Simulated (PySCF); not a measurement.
**C3H3F5S: NMR shielding calculation**

System: C3H3F5S.
Method: GIAO PBE0/pcseg-1 NMR shielding, non-relativistic, gas phase (PySCF 2.14.0).

The geometry comes from this level: GFN2-xTB. It belongs to a series of runs on one base structure; here: PBE0/pcseg-1; level_shift 0.1. Figures and captions count atoms from 1; the log counts them from 0 in places.

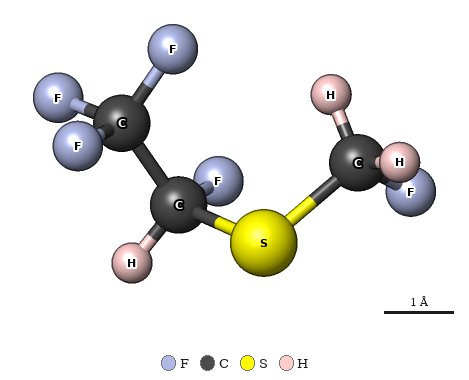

Fig. 1: The structure as given in the input (ball-and-stick view, seen at a tilt). Bond lengths as drawn: C–C 1.54 Å, C–F 1.33 to 1.35 Å, C–H 1.09 to 1.10 Å and C–S 1.82 to 1.83 Å.

### Input
```
{"job": {"kind": "nmr", "xc": "PBE0", "basis": "pcseg-1", "pop": true, "scf": {"level_shift": 0.1}}, "charge": 0, "multiplicity": 1}
F      2.541583    -0.664767     1.050191
C      1.948942    -0.010833     0.024542
S      0.755077     1.226738     0.630700
C     -0.731011     0.188388     0.907698
F     -0.410648    -1.020216     1.425462
C     -1.528885    -0.018629    -0.389653
F     -0.828519    -0.642921    -1.340666
F     -1.918679     1.155624    -0.890079
F     -2.629613    -0.742114    -0.172887
H      2.716859     0.548189    -0.515899
H      1.453263    -0.744582    -0.613112
H     -1.367170     0.724436     1.622395
```

The first line tells a small driver script what to run in PySCF; the rest is the geometry in Å.

Machine: 1 CPU thread, shared host.

Run as:
```bash
OMP_NUM_THREADS=1 python <driver script> task.json out
```

### Log
```
final grid: 119512 points
cycle   1  E = -1012.3999508285  dE =  1.432e+00  |g| = 1.081e+00  |ddm| = 3.479e+00
cycle   2  E = -1012.2830543545  dE =  1.169e-01  |g| = 1.436e+00  |ddm| = 1.578e+00
cycle   3  E = -1012.6212606907  dE = -3.382e-01  |g| = 1.386e-01  |ddm| = 7.486e-01
cycle   4  E = -1012.6253335224  dE = -4.073e-03  |g| = 3.625e-02  |ddm| = 1.494e-01
cycle   5  E = -1012.6255915852  dE = -2.581e-04  |g| = 8.303e-03  |ddm| = 3.732e-02
cycle   6  E = -1012.6256022555  dE = -1.067e-05  |g| = 3.412e-03  |ddm| = 7.429e-03
cycle   7  E = -1012.6256040037  dE = -1.748e-06  |g| = 8.685e-04  |ddm| = 2.642e-03
cycle   8  E = -1012.6256041503  dE = -1.466e-07  |g| = 2.012e-04  |ddm| = 8.372e-04
cycle   9  E = -1012.6256041591  dE = -8.841e-09  |g| = 4.128e-05  |ddm| = 2.519e-04
cycle  10  E = -1012.6256041596  dE = -4.670e-10  |g| = 1.921e-05  |ddm| = 6.908e-05
level shift removed, Fock matrix diagonalised once more
converged SCF energy = -1012.6256041596

GIAO shielding tensors (ppm)
atom      isotropic    diamagn.    paramagn.     s11        s22        s33       span
  0 F      377.605     471.886     -94.280    326.391    341.228    465.197    138.806
  1 C      105.777     245.380    -139.602     54.680    100.960    161.692    107.012
  2 S      390.349    1055.778    -665.429    219.982    371.637    579.429    359.446
  3 C       96.017     244.855    -148.838     55.731     95.299    137.020     81.288
  4 F      387.373     474.205     -86.832    343.060    383.272    435.787     92.728
  5 C       61.118     240.717    -179.599     55.968     58.709     68.676     12.707
  6 F      285.585     475.035    -189.451    214.418    284.668    357.668    143.249
  7 F      270.438     472.410    -201.972    196.561    268.905    345.848    149.288
  8 F      271.087     470.613    -199.526    187.740    274.296    351.225    163.485
  9 H       26.073      27.837      -1.764     20.321     26.946     30.953     10.632
 10 H       25.431      29.530      -4.100     19.871     27.948     28.472      8.601
 11 H       25.905      27.818      -1.914     24.035     24.211     29.468      5.433
```

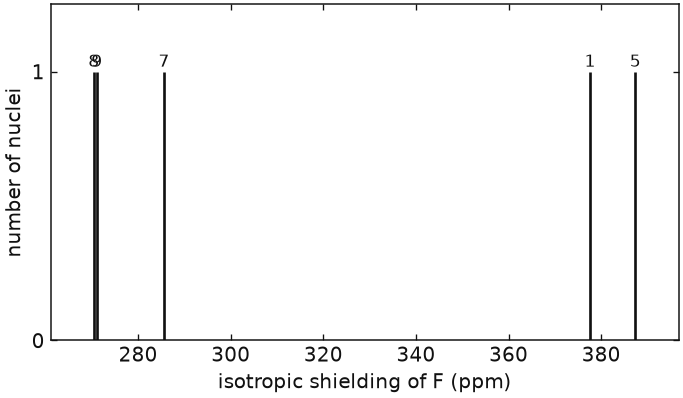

Fig. 2: Isotropic shieldings of the fluorine nuclei in this fixed geometry, labelled by atom number; shielding grows to the right, so chemical shift grows to the left. The least shielded is F8 (270.4 ppm), the most shielded F5 (387.4 ppm).

### Results in brief

```tsv
quantity	value
outcome	converged
total energy	−1012.625604 hartree
HOMO	−7.96 eV
LUMO	−0.02 eV
dipole moment	1.19 D
isotropic shielding, F	270.4 to 387.4 ppm
isotropic shielding, C	61.1 to 105.8 ppm
isotropic shielding, S	390.3 ppm
isotropic shielding, H	25.4 to 26.1 ppm
wall time	15 s
peak memory	0.73 GiB
```

Settings chosen away from the usual ones: PBE0/pcseg-1; level_shift 0.1.

Hardware: one thread of Intel Xeon 6975P-C. The machine was shared with other jobs.
